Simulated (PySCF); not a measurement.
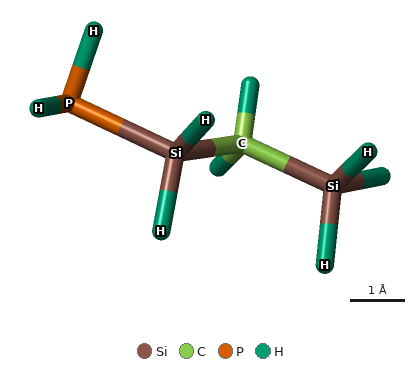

**Figure 1.** The input geometry (stick view, seen at a tilt). Bond lengths as drawn: C–H 1.10 Å, C–Si 1.88 Å, H–P 1.43 Å, H–Si 1.50 Å and P–Si 2.27 Å.

NMR shielding calculation of CH9PSi2

- system: CH9PSi2
- method: GIAO WP04/pcSseg-2 NMR shielding, non-relativistic, gas phase (PySCF 2.14.0)

The geometry comes from this level: PBE0-D3(BJ)/def2-SVP. Figures and captions count atoms from 1; the log counts them from 0 in places.

**The input**
```
{"job": {"kind": "nmr", "xc": "WP04", "basis": "pcSseg-2", "pop": false}, "charge": 0, "multiplicity": 1}
Si    -2.203544    -0.409646    -0.274862
C     -0.487096    -0.827399     0.377827
Si     0.920836     0.137181    -0.413062
P      2.894461    -0.578600     0.447647
H     -2.513697     1.031583    -0.024394
H     -3.246457    -1.243661     0.398635
H     -2.273034    -0.658366    -1.747637
H     -0.474014    -0.647401     1.466974
H     -0.301142    -1.905031     0.229441
H      0.965142    -0.129798    -1.884166
H      0.708955     1.605374    -0.213387
H      2.726292     0.136489     1.674059
H      3.650997     0.467911    -0.162380
```

The first line tells a small driver script what to run in PySCF; the rest is the geometry in Å.

Launched with:
```bash
OMP_NUM_THREADS=1 python <driver script> task.json out
```

**Log**
```
coarse grid: 11544 points
cycle   1  E = -975.2433918944  dE = -2.173e-01  |g| = 5.587e-01  |ddm| = 2.512e+00
cycle   2  E = -975.1824603573  dE =  6.093e-02  |g| = 6.909e-01  |ddm| = 8.369e-01
cycle   3  E = -975.3131044672  dE = -1.306e-01  |g| = 9.811e-02  |ddm| = 5.293e-01
cycle   4  E = -975.3156204039  dE = -2.516e-03  |g| = 2.458e-02  |ddm| = 1.024e-01
cycle   5  E = -975.3157556055  dE = -1.352e-04  |g| = 8.261e-03  |ddm| = 3.435e-02
cycle   6  E = -975.3157734627  dE = -1.786e-05  |g| = 1.711e-03  |ddm| = 1.135e-02
cycle   7  E = -975.3157743744  dE = -9.116e-07  |g| = 3.275e-04  |ddm| = 2.373e-03
final grid: 95336 points
cycle   8  E = -975.3302688107  dE = -5.560e-05  |g| = 4.711e-03  |ddm| = 3.631e-02
cycle   9  E = -975.3302633378  dE =  5.473e-06  |g| = 6.252e-03  |ddm| = 6.782e-03
cycle  10  E = -975.3302735939  dE = -1.026e-05  |g| = 6.839e-04  |ddm| = 4.405e-03
cycle  11  E = -975.3302736970  dE = -1.032e-07  |g| = 1.583e-04  |ddm| = 6.258e-04
cycle  12  E = -975.3302737022  dE = -5.212e-09  |g| = 4.738e-05  |ddm| = 2.124e-04
cycle  13  E = -975.3302737030  dE = -7.353e-10  |g| = 7.686e-06  |ddm| = 6.494e-05
```

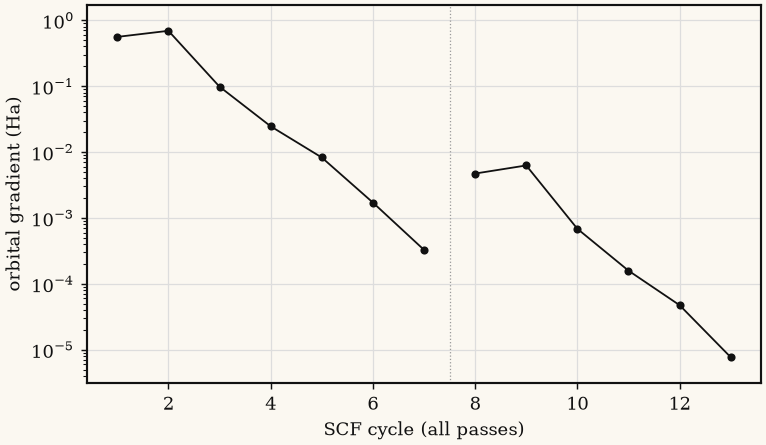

**Figure 2.** Convergence of the self-consistent field: orbital gradient against the SCF cycle. The dotted line marks the change from a coarse to the final integration grid. The first 7 cycles use a coarse grid, the final grid takes over at cycle 8, and the field converges after 13 cycles in all.

```
converged SCF energy = -975.3302737030

GIAO shielding tensors (ppm)
atom      isotropic    diamagn.    paramagn.     s11        s22        s33       span
  0 Si     388.482     879.794    -491.312    362.766    369.185    433.495     70.729
  1 C      180.924     250.723     -69.799    176.991    179.703    186.078      9.087
  2 Si     360.144     882.718    -522.574    319.869    358.501    402.061     82.192
  3 P      526.587     969.155    -442.568    474.350    511.113    594.298    119.948
  4 H       28.193      30.167      -1.973     25.197     26.716     32.666      7.469
  5 H       27.992      28.592      -0.600     24.857     25.934     33.186      8.330
  6 H       28.188      29.701      -1.513     25.206     26.724     32.635      7.429
  7 H       31.751      32.963      -1.213     27.015     30.690     37.548     10.533
  8 H       31.665      31.685      -0.020     26.872     30.367     37.756     10.884
  9 H       27.897      31.282      -3.385     24.519     27.038     32.133      7.614
 10 H       27.504      32.211      -4.707     23.713     26.983     31.815      8.102
 11 H       30.280      30.919      -0.639     25.871     28.443     36.525     10.654
 12 H       30.135      29.551       0.584     25.804     27.331     37.269     11.465
```

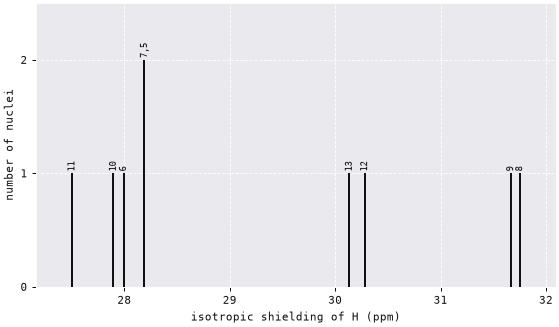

**Figure 3.** Isotropic shieldings of the hydrogen nuclei in this fixed geometry, labelled by atom number; shielding grows to the right, so chemical shift grows to the left. The least shielded is H11 (27.5 ppm), the most shielded H8 (31.8 ppm).

**Summary**

```tsv
quantity	value
outcome	converged
total energy	−975.330274 hartree
HOMO	−8.54 eV
LUMO	−1.64 eV
dipole moment	0.54 D
isotropic shielding, Si	360.1 to 388.5 ppm
isotropic shielding, C	180.9 ppm
isotropic shielding, P	526.6 ppm
isotropic shielding, H	27.5 to 31.8 ppm
hardware	1 CPU thread, shared host
wall time	41 s
peak memory	1.2 GiB
```

Hardware: one thread of Arm Neoverse V1. The machine was shared with other jobs.
